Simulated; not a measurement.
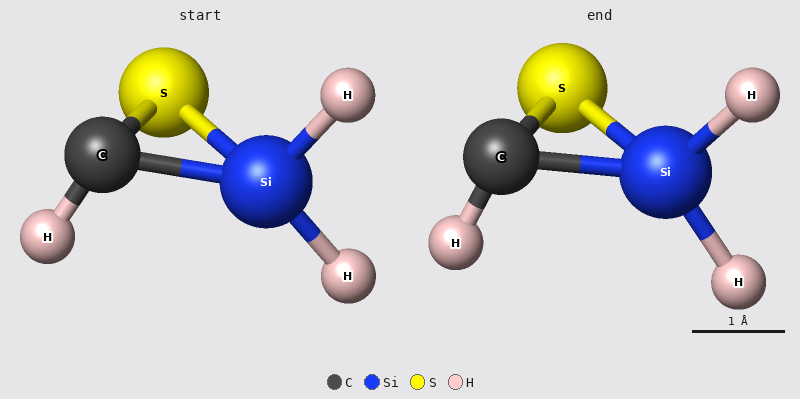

The structure of CH$_{3}$SSi (charge −1) before (left) and after (right) a relaxation, at one scale.

Style: ball-and-stick. Shown at a tilt.

These are results of RKS PBE0-D4/def2-TZVPD, not measurements.

The input:
```yaml
crystal:
  periodic: [false, false, false]
  atoms:
    - {symbol: C, position_ang: [-0.711360, -1.039880, 0.204480]}
    - {symbol: Si, position_ang: [0.501770, 0.311930, 0.241500]}
    - {symbol: S, position_ang: [-1.433090, 0.542240, -0.676690]}
    - {symbol: H, position_ang: [-0.523760, -1.758280, -0.620130]}
    - {symbol: H, position_ang: [1.564220, 0.852400, -0.635670]}
    - {symbol: H, position_ang: [0.602230, 1.091590, 1.486520]}
basis:
  gaussian: {orbitals: def2-TZVPD}
total_charge: -1
hamiltonian: {xc: pbe0, dispersion: d4}
relax: {f_tol: 0.005, max_steps: 200}
```

Run as
```bash
dft run in.yaml --threads 2 --pin off --events-out ev --progress --plain --max-ram 4352MiB
```

Describe what moved and what it gained.

The energy falls by 2.32 kcal/mol in 7 geometry steps. Largest force component: 1.2 eV/Å at the start, 0.0032 eV/Å at the end. The atom that moves furthest after the best rigid fit is H5 (0.14 Å). Largest moves by element: H 0.14 Å, Si 0.13 Å, S 0.05 Å, C 0.03 Å. Among the contacts that change: Si2–S3 2.154 → 2.092 Å, C1–S3 1.949 → 1.995 Å, Si2–H5 1.480 → 1.507 Å, Si2–H6 1.472 → 1.499 Å. Bond angles that change, for instance: C1–Si2–H5 137.6° → 129.3°, S3–Si2–H6 111.4° → 118.4°, S3–Si2–H5 110.7° → 115.3°.

Time and hardware: the PBE0-D4/def2-TZVPD relaxation behind this (6 atoms in its input) needed 30 s (wall time) on 2 threads of Arm Neoverse V1. The host was shared with other jobs. The program was a development build.
